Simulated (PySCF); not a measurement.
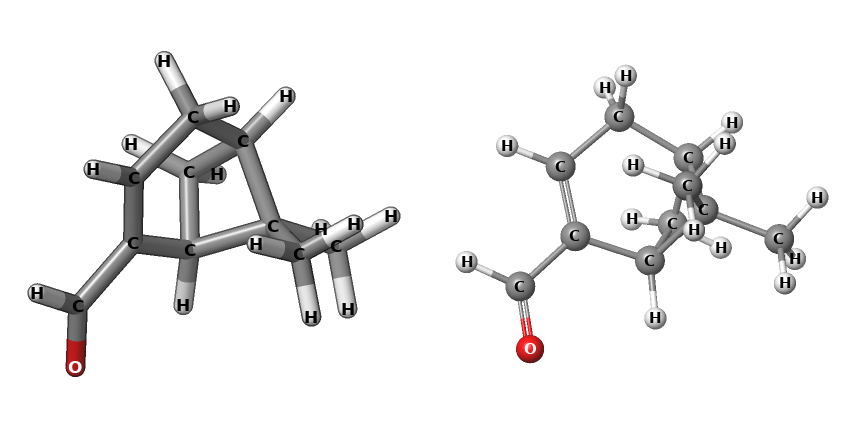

Both panels show the same species.

The geometry was computed by an optimisation with PBE0-D3(BJ)/def2-SVP. No frequency run is at hand to confirm it as a minimum.

Describe the molecule.

It has 25 atoms: 10 carbon, 14 hydrogen and 1 oxygen (C10H14O). Its SMILES string is `CC1(C)[C@@H]2CC=C(C=O)[C@H]1C2`. Independent rings (smallest set): 1 of 4 members, 1 of 6 members. Among its groups: aldehyde, alkene. The point group is C1. Coordination, clear cases only: 3 C tetrahedral; 3 C trigonal planar.

The parts below concern this one geometry. Atoms keep their numbers from picture to picture.

### Geometry

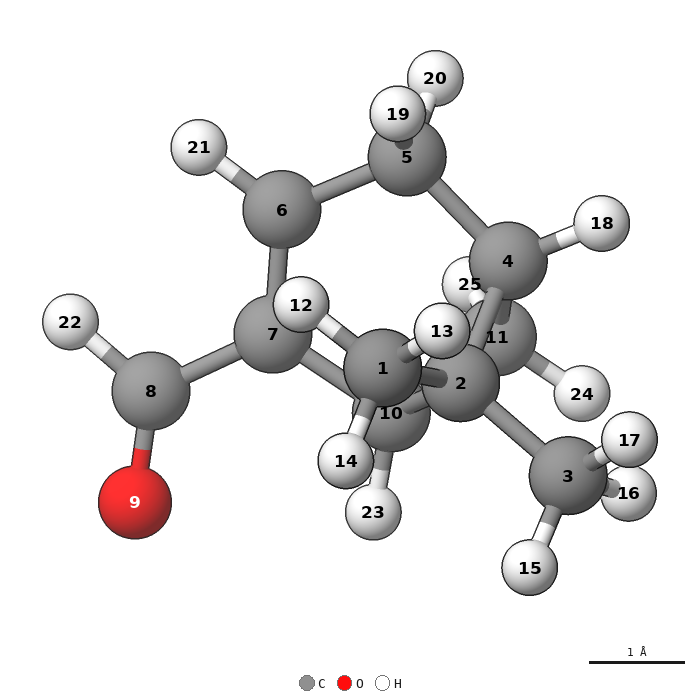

No frequency run is at hand to confirm it as a minimum.

Estimate the angles C1–C2–C3, C1–C2–C10, C2–C10–C11, C4–C2–C10, C4–C5–H20, C4–C11–H25, C6–C7–C8, C7–C6–H21, C7–C10–H23, C8–C7–C10, O9–C8–H22, C11–C4–H18.

| angle | degrees |
| --- | --- |
| C1–C2–C3 | 108.5 |
| C1–C2–C10 | 119.1 |
| C2–C10–C11 | 87.1 |
| C4–C2–C10 | 84.9 |
| C4–C5–H20 | 110.4 |
| C4–C11–H25 | 117.5 |
| C6–C7–C8 | 120.9 |
| C7–C6–H21 | 121.0 |
| C7–C10–H23 | 111.6 |
| C8–C7–C10 | 121.2 |
| O9–C8–H22 | 121.1 |
| C11–C4–H18 | 118.6 |

### Excitation

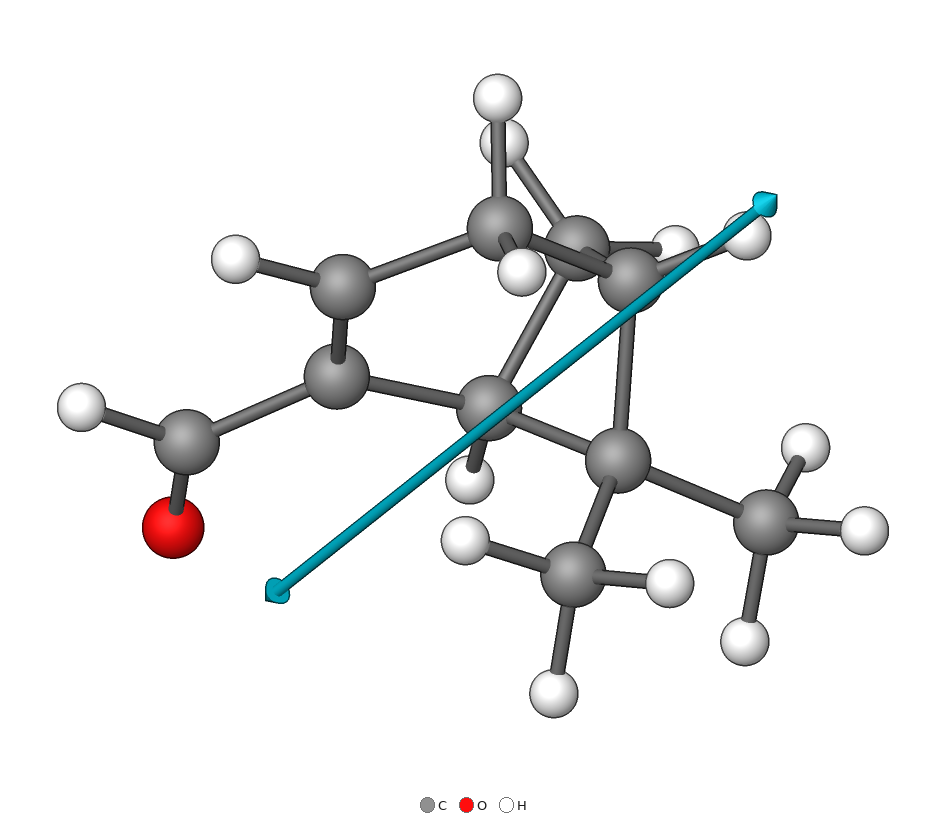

The double arrow shows the direction of the transition dipole to excited singlet state 3 (its length means nothing). No frequency run is at hand to confirm it as a minimum. Level of theory: TDDFT B3LYP/def2-SVPD, vertical, gas phase, core orbitals frozen in the response (PySCF 2.14.0).

Give its energy, strength and character.

Answer. 5.41 eV (229 nm), oscillator strength 0.045, mainly HOMO−2 → LUMO (weight 0.86); transition dipole 1.49 D.

### NMR shielding

The questions are on isotropic NMR shieldings of the H atoms. No frequency run is at hand to confirm it as a minimum. Method: GIAO PBE0/pcSseg-1 NMR shielding, non-relativistic, IEF-PCM chloroform (PySCF 2.14.0).

Give the isotropic NMR shieldings of the H atoms atom by atom.

| atom | σ (ppm) |
| --- | --- |
| H12 | 30.19 |
| H13 | 30.71 |
| H14 | 30.74 |
| H15 | 30.11 |
| H16 | 29.45 |
| H17 | 30.16 |
| H18 | 29.37 |
| H19 | 28.60 |
| H20 | 28.52 |
| H21 | 24.31 |
| H22 | 21.81 |
| H23 | 28.60 |
| H24 | 28.75 |
| H25 | 30.40 |

### Ring current

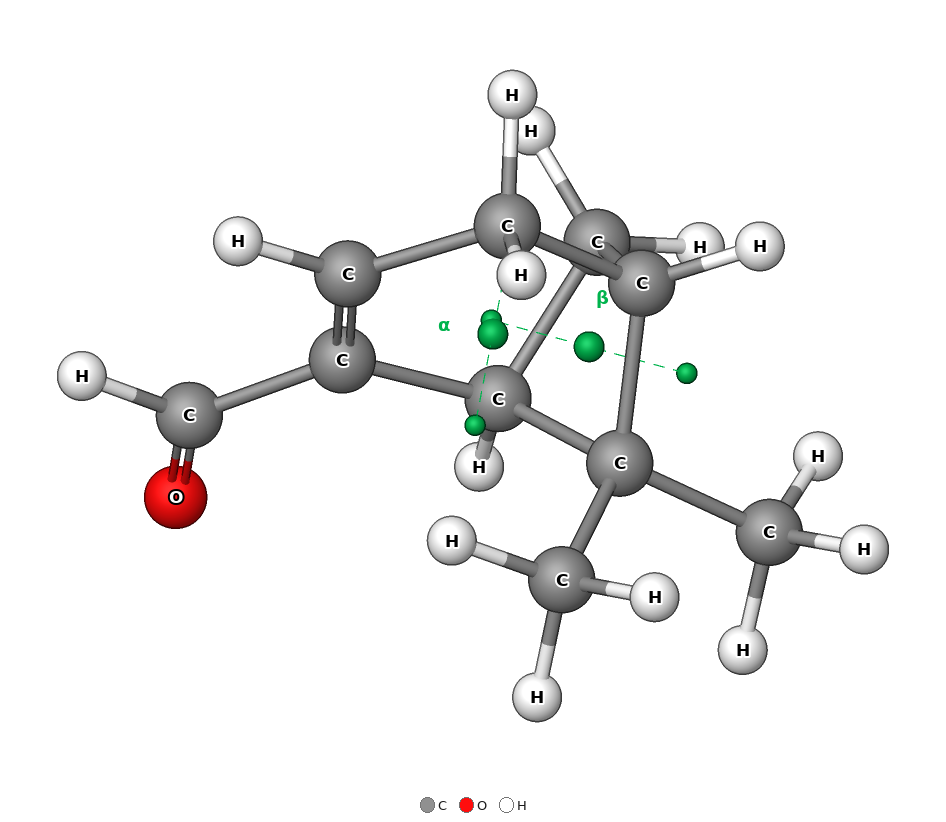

The small points mark where nucleus-independent chemical shifts (NICS) were computed: at the centre of each lettered ring and 1 Å above and below it. No frequency run is at hand to confirm it as a minimum. Properties computed with GIAO PBE0/pcSseg-1 NMR shielding, non-relativistic, IEF-PCM dichloromethane (PySCF 2.14.0).

Give NICS(0), NICS(1) and the out-of-plane component NICS(1)zz for each ring (means of the two sides).

```json
{"ring": "α", "members": "C6", "NICS(0)": "−0.4", "NICS(1)": "−5.2", "NICS(1)zz": "−5.2"}
{"ring": "β", "members": "C4", "NICS(0)": "−4.5", "NICS(1)": "−1.5", "NICS(1)zz": "−2.4"}
```

Values in ppm.

What do the values say about the ring currents?

Answer. Ring α: weak, as in a non-aromatic ring. NICS is one index among several.

Wall times with 25 atoms in the input: PBE0/pcSseg-1 NMR shielding (2 runs), 65 to 73 s each; TDDFT B3LYP/def2-SVPD, 2.2 min; PBE0-D3(BJ)/def2-SVP geometry optimisation, 4.4 min. They ran on one thread of Intel Xeon Platinum 8488C. This isn't a like-for-like benchmark. The hosts were shared with other jobs.
